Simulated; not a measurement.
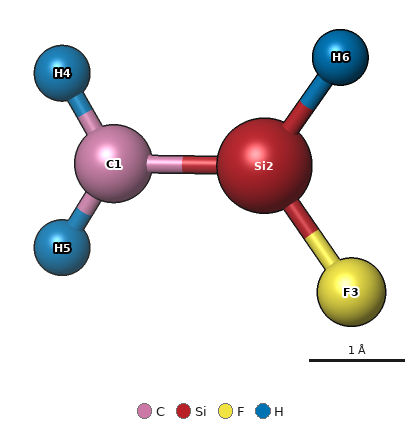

Figure 1. The structure as given in the input (ball-and-stick view, seen at a tilt; atoms are numbered from 1 in the order of the input). Bond lengths as drawn: C–H 1.09 to 1.10 Å, C–Si 1.69 Å, F–Si 1.62 Å and H–Si 1.47 Å.

**CH$_{3}$FSi: single-point calculation**

System: CH$_{3}$FSi.
Method: wB97M-V/def2-TZVP, RKS.

The geometry was optimised with wB97X-V/def2-SVP.

**Input file**
```yaml
crystal:
  periodic: [false, false, false]
  atoms:
    - symbol: C
      position_ang: [-0.780736, 0.120617, -0.094345]
    - symbol: Si
      position_ang: [0.751040, -0.447121, 0.320298]
    - symbol: F
      position_ang: [1.056584, -1.406857, 1.587698]
    - symbol: H
      position_ang: [-0.889134, 0.766203, -0.972509]
    - symbol: H
      position_ang: [-1.694670, -0.112155, 0.459294]
    - symbol: H
      position_ang: [2.027215, -0.181587, -0.368735]
basis:
  gaussian: {orbitals: def2-TZVP}
hamiltonian: {xc: {name: wB97M-V}}
```

Launch command:
```bash
dft run job.yaml --threads 1 --pin off --max-ram 3480MiB --events-out events.jsonl --progress --plain --runs-dir runs
```

**Log**
```
Functional definition: wB97M-V
  name "wB97M-V"
  parameter omega = 0.3/bohr
  parameter cx = 0.15
  parameter cx01 = 1.007
  parameter cx10 = 0.259
  parameter css00 = 0.443
  parameter css04 = -1.437
  parameter css10 = -4.535
  parameter css20 = -3.390
  parameter css43 = 4.278
  parameter cos00 = 1.000
  parameter cos10 = 1.358
  parameter cos20 = 2.924
  parameter cos21 = -8.812
  parameter cos60 = -1.390
  parameter cos61 = 9.142
  parameter b = 6.0
  parameter c = 0.01
  gx(w, u) = 1 - cx + cx01*u + cx10*w
  gss(w, u) = css00 + css04*u^4 + css10*w + css20*w^2 + css43*w^4*u^3
  gos(w, u) = cos00 + cos10*w + (cos20 + cos21*u)*w^2 + (cos60 + cos61*u)*w^6
  exchange = spin_sum(e_x_unif_sr(omega)*gx(b97_w, b97_u_x)) + cx*exact_x_sr(omega) + exact_x_lr(omega)
  correlation = spin_sum(e_c_pw_mod_same_spin*gss(b97_w, b97_u_same))
      + integral(e_c_pw_mod_opposite_spin*gos(b97_w_opposite, b97_u_opposite)) + vv10(b, c)
720 factors; their error is unknown
181 factors; integrals over basis functions are off by at most 1.4e-5 eV
mean field evaluation 1: about -11674.5367 eV, gradient 5.2e1 eV
mean field evaluation 2: about -11674.0344 eV, gradient 5.4e1 eV
mean field evaluation 4: about -11680.3861 eV, gradient 8.6e-1 eV
mean field evaluation 8: about -11680.4140 eV, gradient 8.1e-2 eV
mean field -11680.41401832 eV, -429.2472979041 hartree, gradient 2.8e-5 eV, S^2 0.000000; 0 other end points of the search recorded, 0 dependent functions left out
reference -11680.41405861 eV, -429.2472993851 hartree; 16, 16 occupied and 101, 101 virtual orbitals, 720 factors
Total energy: -11680.41405861 eV, -429.2472993851 hartree
```

**Summary**

```csv
quantity,value
outcome,converged
total energy,−429.247299 hartree
basis functions,117
SCF solution under orbital rotations,stable
hardware,"1 thread of Arm Neoverse V2, 24 GiB of memory available, shared host"
wall time,5.7 s
peak memory,0.22 GiB
```
